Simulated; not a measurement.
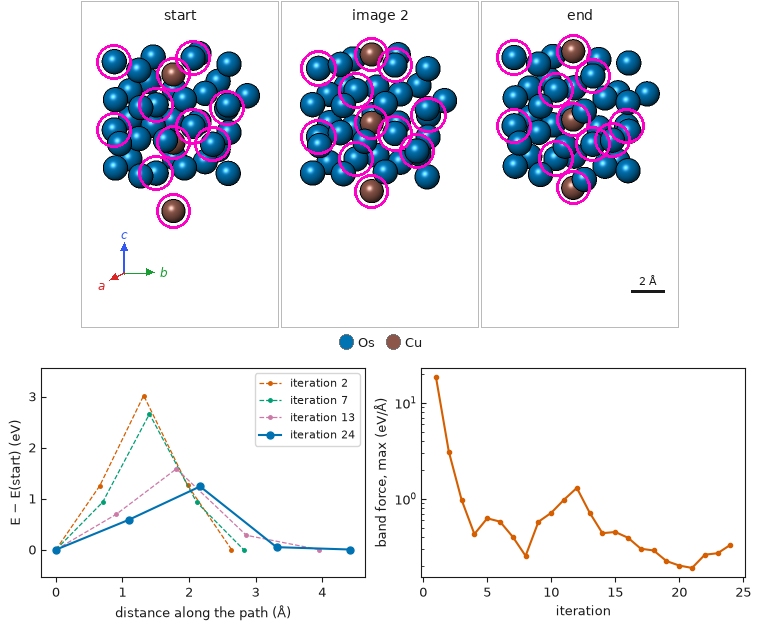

A search for the minimum-energy path of Os with an interstitial Cu (13 atoms in the cell) by the nudged elastic band. Images are numbered from 0 (start) to 4 (end). The plot follows the band through its iterations. Style: spheres-only. Shown: the atoms within 4.9 Å of the middle of the path, slightly off an axis. The atoms that move most are ringed.

Computed with an electronic-structure code, DFT PBEsol, scalar-relativistic, plane waves, PAW. Settings: plane-wave cutoff 200 eV; k-point mesh 4 × 3 × 4; Gaussian smearing 0.15 eV; 3 movable images; climbing image; force threshold 0.05 eV/Å; iteration limit 24.

Q: Judge this run.

A: The result isn't final. The band hadn't converged when the run stopped after 24 iterations. The largest component of the band force went from 19 to 0.33 eV/Å. The barrier read from it is provisional, though the highest image hardly moved in the last two iterations. The largest force component is 2.43 eV/Å at the start and 2.44 eV/Å at the end; an end with forces this large is no minimum, and the barrier measured from it can be far off. The plane-wave cutoff is below what these potentials need, so energies and forces are off. The first iteration put the highest image at 6.86 eV. The two ends have nearly the same energy, and the highest point, image 2, lies 1.24 eV above the start.

Limits of the set-up: the cutoff lies below the recommended one; the periodic images lie only 4.3 Å apart, so the values are limited by the cell's size.

Time and hardware: the PBEsol path search behind this (13 atoms in its input) lasted 9.2 min of wall time on 4 threads of Arm Neoverse V2, with a peak memory of 1.1 GiB. Command: `dft run input.yaml --threads 4 --pin off --max-ram 10240MiB --backend cpu --events-out ev --progress --plain --runs-dir out`. The host was shared, so the time is rough. The program was a development build.
